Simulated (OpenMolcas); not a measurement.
```
&GATEWAY
Basis set
Cm.ANO-RCC-VDZP.
Cm1 0.0 0.0 0.0 Angstrom
End of basis
Basis set
Cl.ANO-RCC-VDZP.
L1 2.665000 0.000000 0.000000 Angstrom
L2 0.000000 2.665000 0.000000 Angstrom
L3 0.000000 0.000000 2.665000 Angstrom
End of basis
Basis set
Cs.EMB-AIMP.Seijo.0s.0s.ECP.Cs2ZrCl6.
PseudoCharge
* 4 symmetry-unique lattice sites within 7.6 angstrom
End of basis
Basis set
Cl.EMB-AIMP.Seijo.0s.0s.ECP.Cs2ZrCl6.
PseudoCharge
* 12 symmetry-unique lattice sites within 7.6 angstrom
End of basis
Basis set
Zr.EMB-AIMP.Seijo.0s.0s.ECP.Cs2ZrCl6.
PseudoCharge
* 6 symmetry-unique lattice sites within 7.6 angstrom
End of basis
Symmetry
XYZ
AngMom=0.0 0.0 0.0
AMFI
RICD
XField
1385 Angstrom 0
* Evjen-weighted lattice charges
&SEWARD
&RASSCF
FileOrb=start.orb
Symmetry=1
Spin=7
nActEl=6 0 0
Inactive=48 49
Ras2=0 7
CIRoot=7 7 1
SDav=7
CIMx=300
Iter=150 100
PrWF=0.3
OrbListing=Nothing
MaxOrb=0
LevShft=1.0
>>> COPY $Project.JobIph JOB001
&RASSCF
FileOrb=start.orb
Symmetry=1
Spin=5
nActEl=6 0 0
Inactive=48 49
Ras2=0 7
CIRoot=140 140 1
SDav=140
CIMx=300
Iter=150 100
PrWF=0.3
OrbListing=Nothing
MaxOrb=0
CIOnly
LevShft=1.0
>>> COPY $Project.JobIph JOB002
&RASSCF
FileOrb=start.orb
Symmetry=1
Spin=3
nActEl=6 0 0
Inactive=48 49
Ras2=0 7
CIRoot=162 162 1
SDav=588
CIMx=300
Iter=150 100
PrWF=0.3
OrbListing=Nothing
MaxOrb=0
CIOnly
LevShft=1.0
>>> COPY $Project.JobIph JOB003
&RASSCF
FileOrb=start.orb
Symmetry=1
Spin=1
nActEl=6 0 0
Inactive=48 49
Ras2=0 7
CIRoot=162 162 1
SDav=490
CIMx=300
Iter=150 100
PrWF=0.3
OrbListing=Nothing
MaxOrb=0
CIOnly
LevShft=1.0
>>> COPY $Project.JobIph JOB004
&RASSI
NrOfJobIphs=3 7 88 73
1 2 3 4 5 6 7
1 2 3 4 5 6 7 8 9 10 11 12 13 14 15 16 17 18 19 20 21 22 23 24 25 26 27
28 29 30 31 32 33 34 35 36 37 38 39 40 41 42 43 44 45 46 47 48 49 50 51
52 53 54 55 56 57 58 59 60 61 62 63 64 65 66 67 68 69 70 71 72 73 74 75
76 77 78 79 80 81 82 83 84 85 86 87 88
1 2 3 4 5 6 7 8 9 10 11 12 13 14 15 16 17 18 19 20 21 22 23 24 25 26 27
28 29 30 31 32 33 34 35 36 37 38 39 40 41 42 43 44 45 46 47 48 49 50 51
52 53 54 55 56 57 58 59 60 61 62 63 64 65 66 67 68 69 70 71 72 73
IphNames
JOB001
JOB002
JOB003
EJob
SpinOrbit
DIPRint=1.0
SOCoupling=1000.0
Subsets=2
Property=9
'ANGMOM' 1 'ANGMOM' 2 'ANGMOM' 3 'MLTPL  1' 1 'MLTPL  1' 2 'MLTPL  1' 3
'AMFI' 1 'AMFI' 2 'AMFI' 3
SOProperty=3
'ANGMOM' 1 'ANGMOM' 2 'ANGMOM' 3
```

Run as:
```bash
OMP_NUM_THREADS=1 MOLCAS_MEM=2457 MOLCAS_PROJECT=a pymolcas a.inp > a.log  # once for each step of the input, in one work folder
```

The calculation used state-averaged CASSCF, active space 6 electrons in the shell 5f, basis ANO-RCC-VDZP on all atoms, DKH2 scalar Hamiltonian, spin-orbit coupling by RASSI with atomic mean-field integrals (OpenMolcas). Powder susceptibility by Van Vleck's formula.

Cm⁴⁺ (5f⁶) as a dopant in Cs₂ZrCl₆, a cluster with its 6 nearest Cl⁻ at 2.665 Å (octahedron) embedded in model potentials and point charges; the geometry was set, not optimised. The cluster and the levels that result:

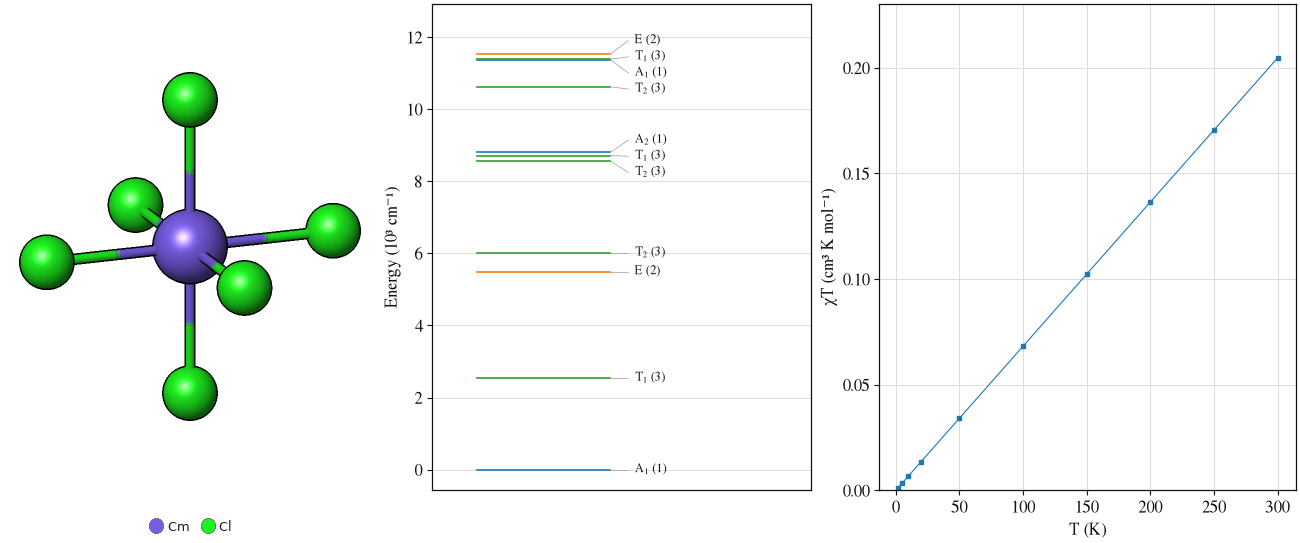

Labels give the representation in O, Td, D4 or D3 as the site allows (double group for half-integer spin) where it could be assigned and, in brackets, the degeneracy; spin-free states, where drawn, share the zero of the spin-orbit levels.

The ground level is A₁, non-degenerate, 57 % from states of spin multiplicity 7. The next level lies at 2,540 cm⁻¹ (T₁). χT is close to 0 cm³ K mol⁻¹ at 2 K and 0.205 at 300 K, an effective moment of 1.28 μB. The active orbitals hold 97 to 100 % metal character (Löwdin), and the Mulliken charge of the metal is +1.74.

Note: high states of lower spin cut, order of 5f levels may be wrong; covalent bonds, ligand orbitals missing from the active space; the geometry is set by hand, with no relaxation and no charge compensation; spin-free states above about 39,000 cm⁻¹ are left out of the spin-orbit step.

The OpenMolcas run behind this (15 atoms in its input) needed 2.4 min on one thread of Arm Neoverse V2. The host was shared with other jobs, which can slow a run.
